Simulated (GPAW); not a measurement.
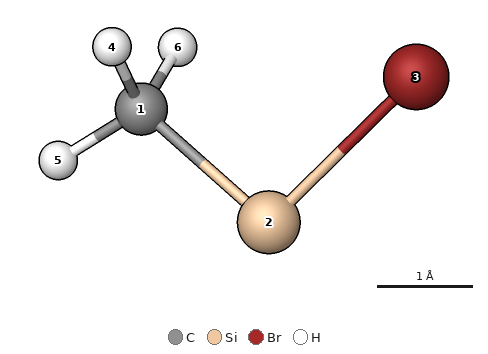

Figure 1. The structure as given in the input (ball-and-stick view, seen at a tilt; atoms are numbered from 1 in the order of the input).

Property calculation, with input and output: CH3BrSi

CH3BrSi, SMILES C[Si]Br, computed with LDA (PW92)/sz(dzp), RKS, scalar-relativistic datasets (GPAW 26.7.0).

The geometry comes from this level: PBE0-D4/def2-TZVP.

## Output
```
__  _  _
 | _ |_)|_||  |
 |__||  | ||/\| - 26.7.0

units:  Angstrom and eV
cores:  1
OpenMP: False

Versions:
  Python: 3.12.14
  ASE:    3.29.0
  Numpy:  2.5.5
  Scipy:  1.18.1
  Libxc:  7.0.0

Input parameters:
  mode=LCAO(),
  basis={'default': 'sz(dzp)'},
  h=0.25,
  maxiter=100,
  symmetry=Symmetry(point_group=False, time_reversal=False),
  xc=XC(name='LDA')
         .----------------------------.
        /|                            |
       / |                            |
      /  |                            |
     /   |                            |
    /    |                            |
   /     |                            |
  /      |                            |
 *       |                            |
 |       |              Br            |
 |       |      H                     |
 |       |       C    Si              |
 |       |     HH                     |
 |       .----------------------------.
 |      /                            /
 |     /                            /
 |    /                            /
 |   /                            /
 |  /                            /
 | /                            /
 |/                            /
 *----------------------------*

Atoms  # Å, Bohr magnetons
|   | symbol |        x |        y |        z |    initial magnetic moments |
|---|--------|----------|----------|----------|-----------------------------|
| 0 |      C | 4.894070 | 5.519454 | 5.367475 | ( 0.0000,  0.0000,  0.0000) |
| 1 |     Si | 6.782204 | 5.519454 | 5.367475 | ( 0.0000,  0.0000,  0.0000) |
| 2 |     Br | 7.109531 | 7.760082 | 5.367475 | ( 0.0000,  0.0000,  0.0000) |
| 3 |      H | 4.516559 | 6.033753 | 6.258579 | ( 0.0000,  0.0000,  0.0000) |
| 4 |      H | 4.500000 | 4.500000 | 5.352501 | ( 0.0000,  0.0000,  0.0000) |
| 5 |      H | 4.508031 | 6.065842 | 4.500000 | ( 0.0000,  0.0000,  0.0000) |

Unit cell  # Å
| periodic |         x |         y |         z |   lengths |    angles |
|----------|-----------|-----------|-----------|-----------|-----------|
|       no | 11.609531 |  0.000000 |  0.000000 | 11.609531 | 90.000000 |
|       no |  0.000000 | 12.260082 |  0.000000 | 12.260082 | 90.000000 |
|       no |  0.000000 |  0.000000 | 10.758579 | 10.758579 | 90.000000 |

Number of symmetries: 1
Symmetry operations  # r_c * U_cc + t_c -> r_c
|   | kind |            matrix            |
|---|------|------------------------------|
| 0 |  E   |  1, 0, 0,  0, 1, 0,  0, 0, 1 |

BZ-sampling:
  Number of BZ points: 1
  Number of IBZ points: 1

  Monkhorst-Pack size: [1, 1, 1]
  Monkhorst-Pack shift: [0, 0, 0]

K-points  # in reciprocal-cell coordinates
|   |                                coordinates |     weight |
|---|--------------------------------------------|------------|
| 0 | (  0.00000000,   0.00000000,   0.00000000) | 1.00000000 |

basis functions: 15
Spin-components: 1 (collinear spins)
Bands:           15
Projectors:      24
Spin-degeneracy: 2
Datatype:        <class 'float'>

  Storage: CPU
  Wave functions: 1_800 bytes (1_800 per core)

Parallelization:
  kpt:    1
  domain: 1
  band:   1

Density:
  Valence electrons: 18.0
  Components: 1
  Grid points: [48 48 44]
  Charge: 0.0  # |e|

Potential:
  Grid points: [48 48 44]

species:
  C:
    name:    Carbon
    Z:       6.0
    valence: 4
    core:    2
    charge:  0.0  # [|e|]
    file:    C.LDA.gz
    compensation charges:
      type: gauss
      rc: 0.20  # [Å]
      lmax: 2
    cutoffs:
      filter: 1.14  # [Å]
      core: 1.14  # [Å]
    projectors
    | kind |    occ | energy [eV] | rcut [Å] |
    |------|--------|-------------|----------|
    |   2s |  2.000 |     -13.639 |    0.635 |
    |   2p |  2.000 |      -5.414 |    0.635 |
    |    s |        |      13.573 |    0.635 |
    |    p |        |      21.797 |    0.635 |
    |    d |        |       0.000 |    0.635 |

    LCAO basis set for C:
      Name: sz(dzp)
      File: C.dzp.basis.gz
      Number of radial functions: 2
      Number of spherical harmonics: 4
        l=0, rc=5.5469 Bohr: 2s-sz confined orbital
        l=1, rc=6.6719 Bohr: 2p-sz confined orbital
      Number of RI-basis functions 0

  Si:
    name:    Silicon
    Z:       14.0
    valence: 4
    core:    10
    charge:  0.0  # [|e|]
    file:    Si.LDA.gz
    compensation charges:
      type: gauss
      rc: 0.33  # [Å]
      lmax: 2
    cutoffs:
      filter: 1.86  # [Å]
      core: 2.06  # [Å]
    projectors
    | kind |    occ | energy [eV] | rcut [Å] |
    |------|--------|-------------|----------|
    |   3s |  2.000 |     -10.878 |    1.058 |
    |   3p |  2.000 |      -4.162 |    1.058 |
    |    s |        |      16.334 |    1.058 |
    |    p |        |      23.049 |    1.058 |
    |    d |        |       0.000 |    1.058 |

    LCAO basis set for Si:
      Name: sz(dzp)
      File: Si.dzp.basis.gz
      Number of radial functions: 2
      Number of spherical harmonics: 4
        l=0, rc=6.8594 Bohr: 3s-sz confined orbital
        l=1, rc=9.0625 Bohr: 3p-sz confined orbital
      Number of RI-basis functions 0

  Br:
    name:    Bromine
    Z:       35.0
    valence: 7
    core:    28
    charge:  0.0  # [|e|]
    file:    Br.LDA.gz
    compensation charges:
      type: gauss
      rc: 0.35  # [Å]
      lmax: 2
    cutoffs:
      filter: 1.98  # [Å]
      core: 2.38  # [Å]
    projectors
    | kind |    occ | energy [eV] | rcut [Å] |
    |------|--------|-------------|----------|
    |   4s |  2.000 |     -20.306 |    1.111 |
    |   4p |  5.000 |      -8.003 |    1.111 |
    |    s |        |       6.906 |    1.111 |
    |    p |        |      19.208 |    1.111 |
    |    d |        |       0.000 |    1.111 |

    LCAO basis set for Br:
      Name: sz(dzp)
      File: Br.dzp.basis.gz
      Number of radial functions: 2
      Number of spherical harmonics: 4
        l=0, rc=5.3594 Bohr: 4s-sz confined orbital
        l=1, rc=6.8125 Bohr: 4p-sz confined orbital
      Number of RI-basis functions 0

  H:
    name:    Hydrogen
    Z:       1.0
    valence: 1
    core:    0
    charge:  0.0  # [|e|]
    file:    H.LDA.gz
    compensation charges:
      type: gauss
      rc: 0.15  # [Å]
      lmax: 2
    cutoffs:
      filter: 0.85  # [Å]
      core: 0.53  # [Å]
    projectors
    | kind |    occ | energy [eV] | rcut [Å] |
    |------|--------|-------------|----------|
    |   1s |  1.000 |      -6.353 |    0.476 |
    |    s |        |      20.858 |    0.476 |
    |    p |        |       0.000 |    0.476 |

    LCAO basis set for H:
      Name: sz(dzp)
      File: H.dzp.basis.gz
      Number of radial functions: 1
      Number of spherical harmonics: 1
        l=0, rc=6.4219 Bohr: 1s-sz confined orbital
      Number of RI-basis functions 0

Reference energy: -79726.446984  # eV

eigensolver:
  <gpaw.new.lcao.eigensolver.LCAOEigensolver object at 0x7fb08bb98dd0>
density mixing:
  MSR1-Mixer
  Pratt-step length: 0.05
  Maximum mixing coefficient: 0.75
  Old densities: 10
  SVD Regularization: 0.005
  Good broyden scale: 1.0
  Trust region scale: 1.0
  Backstep threshold: 4.0
  History deletion threshold: 6.0
  Fourier metric: weight=20.0, sigma=0.015

occupation numbers:
  # Zero width

FastPoissonSolver using
    Stencil: 6*3+1=19 point O(h^6) finite-difference Laplacian
    FFT axes: []
    FST axes: [np.int64(2), np.int64(0), np.int64(1)]

xc functional:
  name: None
interpolation: tri-quintic # 5. degree polynomial

         .----------------------------.
        /|                            |
       / |                            |
      /  |                            |
     /   |                            |
    /    |                            |
   /     |                            |
  /      |                            |
 *       |                            |
 |       |              Br            |
 |       |      H                     |
 |       |       C    Si              |
 |       |     HH                     |
 |       .----------------------------.
 |      /                            /
 |     /                            /
 |    /                            /
 |   /                            /
 |  /                            /
 | /                            /
 |/                            /
 *----------------------------*

Atoms  # Å, Bohr magnetons
|   | symbol |        x |        y |        z |    initial magnetic moments |
|---|--------|----------|----------|----------|-----------------------------|
| 0 |      C | 4.894070 | 5.519454 | 5.367475 | ( 0.0000,  0.0000,  0.0000) |
| 1 |     Si | 6.782204 | 5.519454 | 5.367475 | ( 0.0000,  0.0000,  0.0000) |
| 2 |     Br | 7.109531 | 7.760082 | 5.367475 | ( 0.0000,  0.0000,  0.0000) |
| 3 |      H | 4.516559 | 6.033753 | 6.258579 | ( 0.0000,  0.0000,  0.0000) |
| 4 |      H | 4.500000 | 4.500000 | 5.352501 | ( 0.0000,  0.0000,  0.0000) |
| 5 |      H | 4.508031 | 6.065842 | 4.500000 | ( 0.0000,  0.0000,  0.0000) |

Unit cell  # Å
| periodic |         x |         y |         z |   lengths |    angles |
|----------|-----------|-----------|-----------|-----------|-----------|
|       no | 11.609531 |  0.000000 |  0.000000 | 11.609531 | 90.000000 |
|       no |  0.000000 | 12.260082 |  0.000000 | 12.260082 | 90.000000 |
|       no |  0.000000 |  0.000000 | 10.758579 | 10.758579 | 90.000000 |

Number of symmetries: 1
Symmetry operations  # r_c * U_cc + t_c -> r_c
|   | kind |            matrix            |
|---|------|------------------------------|
| 0 |  E   |  1, 0, 0,  0, 1, 0,  0, 0, 1 |

BZ-sampling:
  Number of BZ points: 1
  Number of IBZ points: 1

  Monkhorst-Pack size: [1, 1, 1]
  Monkhorst-Pack shift: [0, 0, 0]

K-points  # in reciprocal-cell coordinates
|   |                                coordinates |     weight |
|---|--------------------------------------------|------------|
| 0 | (  0.00000000,   0.00000000,   0.00000000) | 1.00000000 |

basis functions: 15
Spin-components: 1 (collinear spins)
Bands:           15
Projectors:      24
Spin-degeneracy: 2
Datatype:        <class 'float'>

  Storage: CPU
  Wave functions: 1_800 bytes (1_800 per core)

Parallelization:
  kpt:    1
  domain: 1
  band:   1

Density:
  Valence electrons: 18.0
  Components: 1
  Grid points: [48 48 44]
  Charge: 0.0  # |e|

Potential:
  Grid points: [48 48 44]

species:
  C:
    name:    Carbon
    Z:       6.0
    valence: 4
    core:    2
    charge:  0.0  # [|e|]
    file:    C.LDA.gz
    compensation charges:
      type: gauss
      rc: 0.20  # [Å]
      lmax: 2
    cutoffs:
      filter: 1.14  # [Å]
      core: 1.14  # [Å]
    projectors
    | kind |    occ | energy [eV] | rcut [Å] |
    |------|--------|-------------|----------|
    |   2s |  2.000 |     -13.639 |    0.635 |
    |   2p |  2.000 |      -5.414 |    0.635 |
    |    s |        |      13.573 |    0.635 |
    |    p |        |      21.797 |    0.635 |
    |    d |        |       0.000 |    0.635 |

    LCAO basis set for C:
      Name: sz(dzp)
      File: C.dzp.basis.gz
      Number of radial functions: 2
      Number of spherical harmonics: 4
        l=0, rc=5.5469 Bohr: 2s-sz confined orbital
        l=1, rc=6.6719 Bohr: 2p-sz confined orbital
      Number of RI-basis functions 0

  Si:
    name:    Silicon
    Z:       14.0
    valence: 4
    core:    10
    charge:  0.0  # [|e|]
    file:    Si.LDA.gz
    compensation charges:
      type: gauss
      rc: 0.33  # [Å]
      lmax: 2
    cutoffs:
      filter: 1.86  # [Å]
      core: 2.06  # [Å]
    projectors
    | kind |    occ | energy [eV] | rcut [Å] |
    |------|--------|-------------|----------|
    |   3s |  2.000 |     -10.878 |    1.058 |
    |   3p |  2.000 |      -4.162 |    1.058 |
    |    s |        |      16.334 |    1.058 |
    |    p |        |      23.049 |    1.058 |
    |    d |        |       0.000 |    1.058 |

    LCAO basis set for Si:
      Name: sz(dzp)
      File: Si.dzp.basis.gz
      Number of radial functions: 2
      Number of spherical harmonics: 4
        l=0, rc=6.8594 Bohr: 3s-sz confined orbital
        l=1, rc=9.0625 Bohr: 3p-sz confined orbital
      Number of RI-basis functions 0

  Br:
    name:    Bromine
    Z:       35.0
    valence: 7
    core:    28
    charge:  0.0  # [|e|]
    file:    Br.LDA.gz
    compensation charges:
      type: gauss
      rc: 0.35  # [Å]
      lmax: 2
    cutoffs:
      filter: 1.98  # [Å]
      core: 2.38  # [Å]
    projectors
    | kind |    occ | energy [eV] | rcut [Å] |
    |------|--------|-------------|----------|
    |   4s |  2.000 |     -20.306 |    1.111 |
    |   4p |  5.000 |      -8.003 |    1.111 |
    |    s |        |       6.906 |    1.111 |
    |    p |        |      19.208 |    1.111 |
    |    d |        |       0.000 |    1.111 |

    LCAO basis set for Br:
      Name: sz(dzp)
      File: Br.dzp.basis.gz
      Number of radial functions: 2
      Number of spherical harmonics: 4
        l=0, rc=5.3594 Bohr: 4s-sz confined orbital
        l=1, rc=6.8125 Bohr: 4p-sz confined orbital
      Number of RI-basis functions 0

  H:
    name:    Hydrogen
    Z:       1.0
    valence: 1
    core:    0
    charge:  0.0  # [|e|]
    file:    H.LDA.gz
    compensation charges:
      type: gauss
      rc: 0.15  # [Å]
      lmax: 2
    cutoffs:
      filter: 0.85  # [Å]
      core: 0.53  # [Å]
    projectors
    | kind |    occ | energy [eV] | rcut [Å] |
    |------|--------|-------------|----------|
    |   1s |  1.000 |      -6.353 |    0.476 |
    |    s |        |      20.858 |    0.476 |
    |    p |        |       0.000 |    0.476 |

    LCAO basis set for H:
      Name: sz(dzp)
      File: H.dzp.basis.gz
      Number of radial functions: 1
      Number of spherical harmonics: 1
        l=0, rc=6.4219 Bohr: 1s-sz confined orbital
      Number of RI-basis functions 0

Reference energy: -79726.446984  # eV

eigensolver:
  <gpaw.new.lcao.eigensolver.LCAOEigensolver object at 0x7fb08ba12c90>
density mixing:
  MSR1-Mixer
  Pratt-step length: 0.05
  Maximum mixing coefficient: 0.75
  Old densities: 10
  SVD Regularization: 0.005
  Good broyden scale: 1.0
  Trust region scale: 1.0
  Backstep threshold: 4.0
  History deletion threshold: 6.0
  Fourier metric: weight=20.0, sigma=0.015

occupation numbers:
  # Zero width

FastPoissonSolver using
    Stencil: 6*3+1=19 point O(h^6) finite-difference Laplacian
    FFT axes: []
    FST axes: [np.int64(2), np.int64(0), np.int64(1)]

xc functional:
  name: None
interpolation: tri-quintic # 5. degree polynomial

Initialization done in: 9.567 s

convergence criteria:
- Maximum [total energy] change in last 3 cyles: 0.0005 eV / valence electron
- Maximum integral of absolute [dens]ity change: 0.0001 electrons / valence electron
- Maximum integral of absolute [eigenst]ate change: 4e-08 eV^2 / valence electron
maximum number of iterations: 100

SCF iterations
|iter     |     time |      energy | eigst |  dens |
|---------|----------|-------------|-------|-------|
|iter:   1| 00:00:09 |  -23.679802 |      c|       |
|iter:   2| 00:00:10 |  -23.450702 |      c| -0.88 |
|iter:   3| 00:00:12 |  -22.454943 |      c| -0.92 |
|iter:   4| 00:00:12 |  -22.419951 |      c| -1.55 |
|iter:   5| 00:00:13 |  -22.415486 |      c| -1.98 |
|iter:   6| 00:00:15 |  -22.415369c|      c| -2.69 |
|iter:   7| 00:00:15 |  -22.415333c|      c| -3.07 |
|iter:   8| 00:00:16 |  -22.415332c|      c| -3.84 |
|iter:   9| 00:00:16 |  -22.415332c|      c| -4.60c|

Converged in 9 steps
SCF loop duration: 7.155 s (0.795 s/step)
Energy contributions relative to reference atoms: (reference = -79726.446984)

Energy contributions:
  Kinetic:          26.577973
  Coulomb:         -26.854233
  Zero:              0.241085
  External:          0.000000
  Xc:              -22.380157
  Entropy:           0.000000
  Spinorbit:         0.000000
  ----------------------------
  Free energy:     -22.415332
  Extrapolated:    -22.415332

dipole moment: (-0.165764, -0.109789, 0.001001)  # |e|*Ang

Fermi level: -4.958
Eigenvalues  # (at kpt = [0.000, 0.000, 0.000])
| band index |      eig [eV] | occ [0-2] |
|------------|---------------|-----------|
|          0 |       -20.410 |     2.000 |
|          1 |       -18.781 |     2.000 |
|          2 |       -12.744 |     2.000 |
|          3 |       -11.608 |     2.000 |
|          4 |       -11.559 |     2.000 |
|          5 |        -9.146 |     2.000 |
|          6 |        -7.743 |     2.000 |
|          7 |        -7.347 |     2.000 |
|          8 |        -5.896 |     2.000 |
|          9 |        -4.020 |     0.000 |
|         10 |        -0.860 |     0.000 |
|         11 |         2.042 |     0.000 |
|         12 |         5.125 |     0.000 |
|         13 |         5.323 |     0.000 |
|         14 |         5.596 |     0.000 |

Gap: 1.876 eV
Transition (v -> c):
  (s=0, k=0, n=8, [0.00, 0.00, 0.00]) -> (s=0, k=0, n=9, [0.00, 0.00, 0.00])
No difference between direct/indirect transitions
vacuum-level: 0.000  # V
Energy = -22.41533 eV

Forces  # eV/Ang
|        x |        y |        z |
|----------|----------|----------|
|  2.09440 |  0.10892 | -0.02705 |  # C    0
|  1.51204 | -2.42499 | -0.01035 |  # Si   1
|  0.22650 |  2.23756 | -0.00101 |  # Br   2
| -1.06803 |  1.87250 |  2.63220 |  # H    3
| -1.00109 | -2.28784 | -0.28999 |  # H    4
| -1.06571 |  1.48045 | -2.56239 |  # H    5

Force computation time: 0.125  # s
Forces (eV/Ang)
C     2.0944    0.1089   -0.0271
Si    1.5120   -2.4250   -0.0104
Br    0.2265    2.2376   -0.0010
H    -1.0680    1.8725    2.6322
H    -1.0011   -2.2878   -0.2900
H    -1.0657    1.4804   -2.5624
Dipole = 0.955 D
HOMO: -5.896 eV
LUMO: -4.020 eV
Gap = 1.876 eV
```

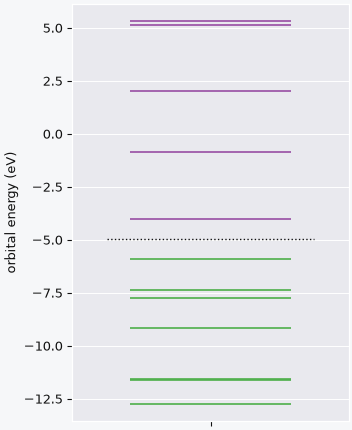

Figure 2. Orbital energies near the frontier; the dotted line parts filled from empty levels, and levels within 0.02 eV of each other stand side by side. Highest filled −5.90 eV, lowest empty −4.02 eV, 1.88 eV apart.

This output came from the following input.

## Input (mol_sp.py)
```python
import numpy as np
from ase.io.zmatrix import parse_zmatrix
from ase.units import Debye
from gpaw import GPAW

# Atomic positions
system = parse_zmatrix("""
C
Si 1 1.888134
Br 2 2.264411 1 98.31138
H 1 1.09594 2 110.14903 3 -60.00871
H 1 1.09307 4 108.94287 2 122.13651
H 1 1.095481 5 109.10399 4 -116.20475
""")
system.center(vacuum=4.5)

# Ground state
gpaw_calc = GPAW(mode='lcao',
                 basis='sz(dzp)',
                 h=0.25,
                 xc='LDA',
                 maxiter=100,
                 symmetry='off',
                 txt='-')
system.calc = gpaw_calc

energy = system.get_potential_energy()
print(f'Energy = {energy:.5f} eV')
forces = system.get_forces()
print('Forces (eV/Ang)')
for symbol, f in zip(system.symbols, forces):
    print(f'{symbol:2} {f[0]:9.4f} {f[1]:9.4f} {f[2]:9.4f}')
dipole = system.get_dipole_moment() / Debye
print(f'Dipole = {np.linalg.norm(dipole):.3f} D')
homo, lumo = gpaw_calc.get_homo_lumo()
print(f'HOMO: {homo:.3f} eV')
print(f'LUMO: {lumo:.3f} eV')
print(f'Gap = {lumo - homo:.3f} eV')
```

Command:
```bash
python3 -u mol_sp.py | tee mol_sp.out
```

## Results in brief

```csv
quantity,value
outcome,converged
energy relative to the program's reference atoms,−22.4153 eV
basis functions,15
largest force,3.402 eV/Å
HOMO,−5.90 eV
LUMO,−4.02 eV
dipole moment,0.96 D
hardware,"1 thread of Intel Xeon @ 2.50GHz (Skylake/Cascade Lake), 189 GiB of memory available, shared host"
wall time,21 s (CPU time 11 s; the host was busy)
peak memory,0.3 GiB
```

## Remarks

On so coarse a grid the energy depends on the position of the molecule, which gives spurious forces.
